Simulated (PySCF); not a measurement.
## Electronic structure of C6H4N2O (SMILES C=Nc1occc1C#N) in real space

Input

```
{"job": {"kind": "nmr", "xc": "PBE0", "basis": "pcSseg-1"}, "charge": 0, "multiplicity": 1}
C     -1.739037    -0.994567     1.710296
N     -1.145608     0.008337     1.214629
C     -0.228214    -0.089018     0.227146
O      0.155007    -1.263290    -0.342309
C      1.071315    -0.976135    -1.276279
C      1.310951     0.360721    -1.345543
C      0.467543     0.954260    -0.367160
C      0.361733     2.319652    -0.065744
N      0.303504     3.443417     0.151567
H     -1.579315    -2.028551     1.403293
H     -2.454511    -0.804948     2.495189
H      1.481543    -1.800367    -1.826312
H      1.990701     0.870976    -1.996502
```

Launched as:

```sh
OMP_NUM_THREADS=1 python probes_run.py task.json out
```

Geometry: GFN2-xTB.

Theory: PBE0/pcSseg-1, SCF density, gas phase, non-relativistic in PySCF.

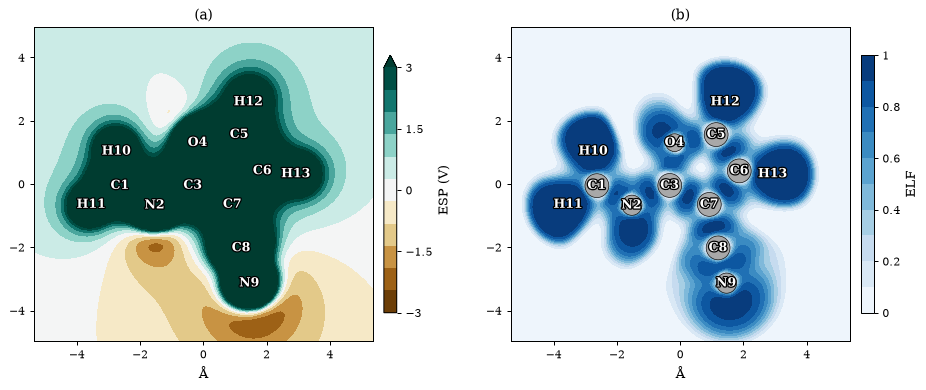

Figure 1. (a) molecular electrostatic potential; (b) ELF on the molecular plane. Grey discs cover the atomic cores in the ELF map.

Question: What does the map show?

Answer: The section cuts through C, N, O and H sites. C–N (1.15 Å): the ELF peaks at about 0.85 between the atoms (a multiple bond). C–O (1.34 Å): the ELF peaks at about 0.90 between the atoms; a shared but strongly polarised pair. C–C (1.36 Å): the ELF peaks at about 0.95 between the atoms; localised, covalent bonding. C–H (1.07 Å): the ELF climbs to about 1 towards the hydrogen, as it does in any bond to H: an ordinary covalent bond to hydrogen. C–N (1.27 Å): the ELF peaks at about 0.90 between the atoms (a multiple bond). The ELF also peaks beside N9, N2 and O4, away from the bonds: lone-pair regions. In this plane, outside the dense part of the molecule, the potential is most negative (−2.3 V) near N9.

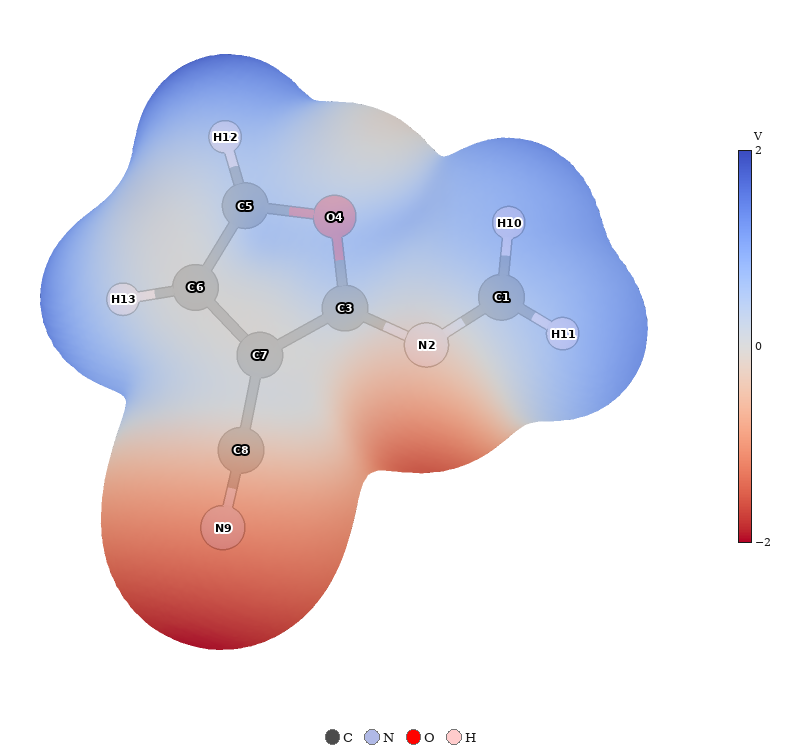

Figure 2. The electrostatic potential painted on the density surface at 0.002 e/bohr³, seen at a tilt; the colour scale runs from red (negative) to blue (positive).

Question: Where is the surface potential most negative and most positive?

Answer: The most negative region (about −1.9 V, or −44 kcal/mol for a unit charge) lies over N9, the most positive (about +1.7 V, or +39 kcal/mol for a unit charge) over H12. N9 is a likely acceptor of a hydrogen bond.

Question: How polar is the molecule by this calculation?

Answer: Its dipole moment is 5.51 D.

The PBE0/pcSseg-1 NMR shielding run behind this (13 atoms in its input) took 99 s (wall time) on one thread of Intel Xeon at 2.7 GHz, with a peak memory of 0.88 GiB. The host was shared, so the time is rough.
